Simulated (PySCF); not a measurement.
# Frequency calculation of C3H3F3O

System: C3H3F3O (1,1,1-trifluoro-2,3-epoxypropane).
Method: B3LYP/pcSseg-1 displacements along normal modes, gas phase (PySCF 2.14.0).

The input sets isotopic masses.

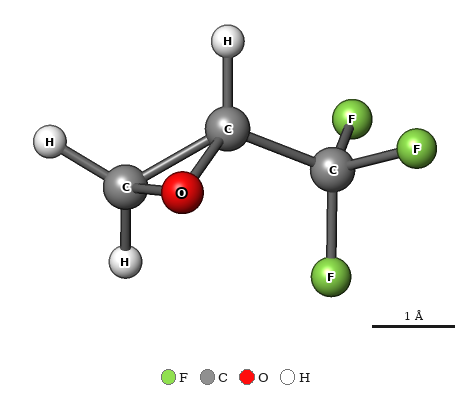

**Figure 1.** The input geometry (ball-and-stick view, seen at a tilt). Bond lengths as drawn: C–C 1.47 to 1.51 Å, C–F 1.34 to 1.35 Å, C–H 1.09 Å and C–O 1.41 to 1.43 Å.

Input:
```
{"job": {"xc": "B3LYP", "basis": "pcSseg-1", "grid": 2, "temperatures": [200, 298.15], "kind": "vib", "mass_numbers": [19, 12, 19, 19, 12, 12, 16, 1, 1, 2]}, "charge": 0, "multiplicity": 1}
F      1.404778     1.774310    -0.371187
C      0.209514     1.187760    -0.169286
F     -0.463806     1.940193     0.729549
F     -0.466770     1.226424    -1.329869
C      0.373233    -0.216718     0.359522
C     -0.563475    -1.280192    -0.013805
O      0.743119    -1.195350    -0.592288
H      0.899388    -0.248825     1.314657
H     -1.384543    -1.059476    -0.694006
H     -0.715908    -2.109508     0.676603
```

The first line tells a small driver script what to run in PySCF; the rest is the geometry in Å.

Run on 1 CPU thread, shared host.

Command:
```bash
OMP_NUM_THREADS=1 python <driver script> task.json out
```

Log:
```
mode    cm-1    km/mol   phi_rrr   E(+)/cm-1  E(-)/cm-1
  1     76.43     3.88      -0.5      16.20      15.99
  2    212.91     4.55      -3.4      38.75      38.55
  3    234.03     1.00     -49.3      40.55      44.19
  4    382.26     3.82      -2.2      68.67      68.96
  5    430.70     3.26      -4.8      77.32      77.78
  6    515.03     8.34      -2.3      92.71      92.76
  7    578.69     1.36      -5.9     103.99     104.36
  8    617.41     9.82      -1.7     111.24     111.50
  9    735.23    10.48      49.9     134.34     130.54
 10    874.77    12.74      74.0     160.26     154.99
 11    884.29    30.88     -62.4     157.28     161.41
 12    910.40    12.74      67.7     166.61     161.66
 13    965.13    47.51     -26.5     172.91     174.65
 14   1111.13    18.74      27.8     201.64     199.71
 15   1138.69    25.24     -12.7     205.28     205.85
 16   1167.53   246.05    -203.8     203.19     217.87
 17   1180.22   256.22     268.5     222.57     203.24
 18   1261.78    63.73    -112.6     223.26     231.23
 19   1297.65   133.58      30.4     234.81     232.68
 20   1357.60    31.34      48.8     246.81     243.17
 21   1482.88    27.54      90.0     270.42     263.91
 22   2304.93     9.58   -1221.4     374.04     461.73
 23   3126.64     5.67    1958.9     638.72     498.17
 24   3150.88     5.40    1949.9     642.69     502.84
```

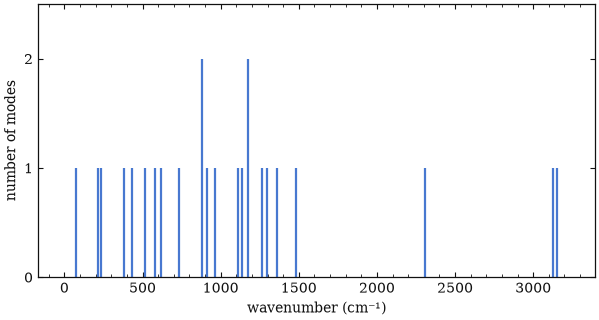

**Figure 2.** Harmonic vibrational wavenumbers from the force constants; neighbouring modes closer than 14 cm⁻¹ are counted in one stick. 24 modes from 76 to 3151 cm⁻¹, none imaginary.

Results in brief:

- outcome: converged
- wavenumbers, lowest and highest: 76 and 3151 cm⁻¹
- wall time: 9.2 min
- peak memory: 0.75 GiB

Hardware: one thread of Arm Neoverse V2. The machine was shared with other jobs.
